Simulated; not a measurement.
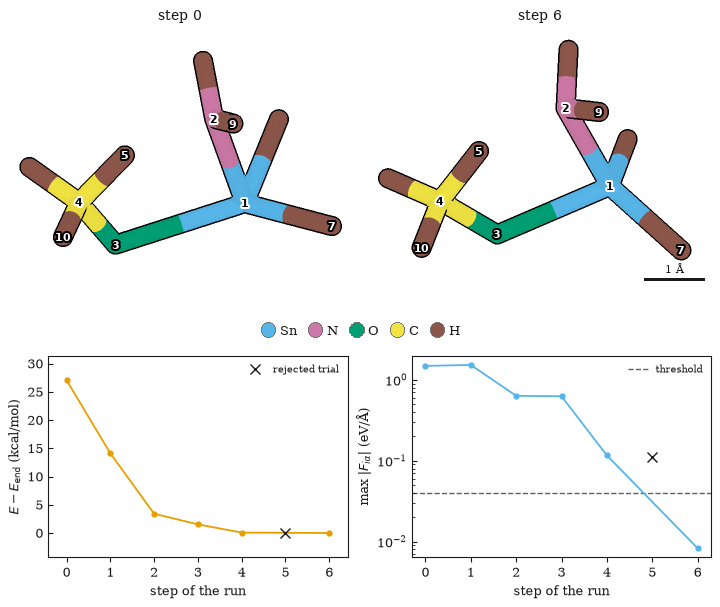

First and last geometry of a constrained relaxation of CH7NOSn, with the history of the run. A stick model, seen from a free direction.

The reaction that was planned forms N2–H5, Sn1–C4 and breaks Sn1–N2, C4–H5 (atoms numbered from 1 in input order).

All numbers below come from RKS PBE0-D4/def2-SVP. Settings: held fixed: the distance between atoms 2 (N) and 5 (H), the distance between atoms 1 (Sn) and 4 (C), the distance between atoms 1 (Sn) and 2 (N), the distance between atoms 4 (C) and 5 (H), counting from 1; force threshold 0.04 eV/Å; at most 150 steps.

What do the curves and the structures tell?

Answer. It converged. An H atom moves most after the best rigid fit: 0.50 Å. By element the largest moves are H 0.50 Å, O 0.40 Å, Sn 0.37 Å, N 0.32 Å, C 0.03 Å. Among the contacts that change: O–Sn 2.304 → 2.064 Å, C–O 1.324 → 1.469 Å, H–Sn 1.813 → 1.707 Å, H–N 1.008 → 1.023 Å. Bond angles that change, for instance: N–Sn–H 87.1° → 113.7°, O–Sn–H 128.6° → 112.5°, O–Sn–H 127.6° → 112.4°. Over 5 accepted moves (6 points after the start) the energy falls by 27.1 kcal/mol. Largest force component left free by the constraints: 1.5 eV/Å at the start, 0.0083 eV/Å at the end. The line search rejected the trial step at point 5 of the run, counted from 0.

Time and hardware: the PBE0-D4/def2-SVP run behind this (11 atoms in its input) took 5.5 s (wall time) on 8 threads of Intel Xeon 6975P-C. The command was `dft run in.yaml --threads 8 --pin off --events-out ev --progress --plain --max-ram 19148MiB`. The host was shared, and the program was a development build.
